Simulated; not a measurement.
# Honeycomb GaN monolayer: how its atoms lie

Honeycomb GaN monolayer; a = 3.207 Å in the plane. The picture shows the structure after relaxing cell and atoms with PBE with D3(BJ) dispersion.

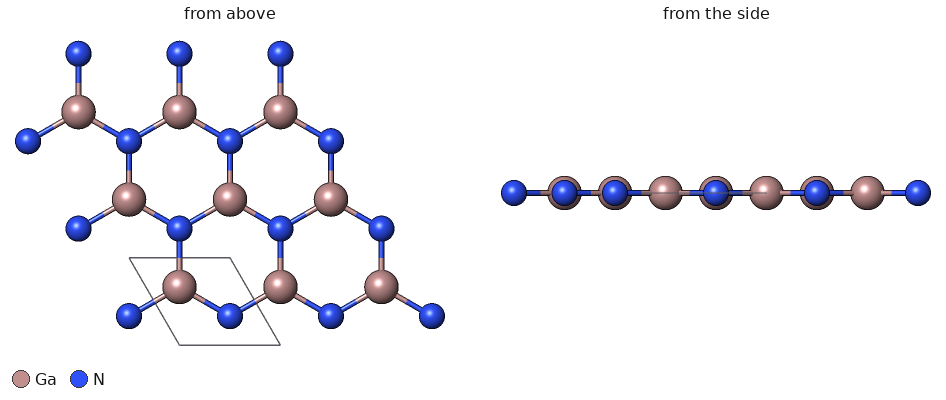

All atoms lie in one plane. Each Ga has three N neighbours, 1.85 Å away, in a flat triangle.

Measured cost: 7.3 s on 4 threads of Arm Neoverse V1, shared host (cell relaxation, PBE-D3(BJ), GaN, 2 atoms, k-mesh 12×12×1, cutoff 420 eV).
